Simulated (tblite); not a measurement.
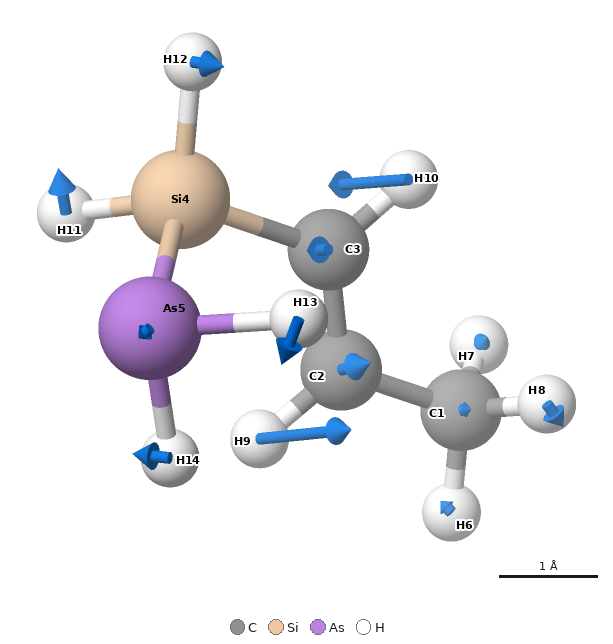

This is a relaxation of C₃H₉AsSi. The starting structure is drawn; blue arrows show the displacements, at their true length. The two geometries are superimposed by the best rigid fit.

A ball-and-stick model, seen from a free direction.

The calculation used GFN2-xTB geometry optimisation, gas phase (tblite 0.8.0). 

Q: What happened in the run?

A: Over 158 geometry steps the energy falls by 5.89 kcal/mol. The largest move after the best rigid fit is that of H9, 1.41 Å. Largest moves by element: H 1.41 Å, C 0.44 Å, As 0.17 Å, Si 0.08 Å. Among the contacts that change: As5–H13 1.566 → 1.502 Å, As5–H14 1.565 → 1.502 Å, C3–Si4 1.832 → 1.884 Å, C1–H6 1.113 → 1.090 Å. Among the angles between lasting bonds that change: C3–Si4–As5 110.3° → 115.2°, C1–C2–H9 119.3° → 114.7°, C1–C2–C3 121.8° → 125.6°. Among other motions, groups turn about C3–Si4 by about 65°, C1–C2 by about 60°. The run took 1.4 s on 1 thread of Arm Neoverse N1, with other jobs on the host.
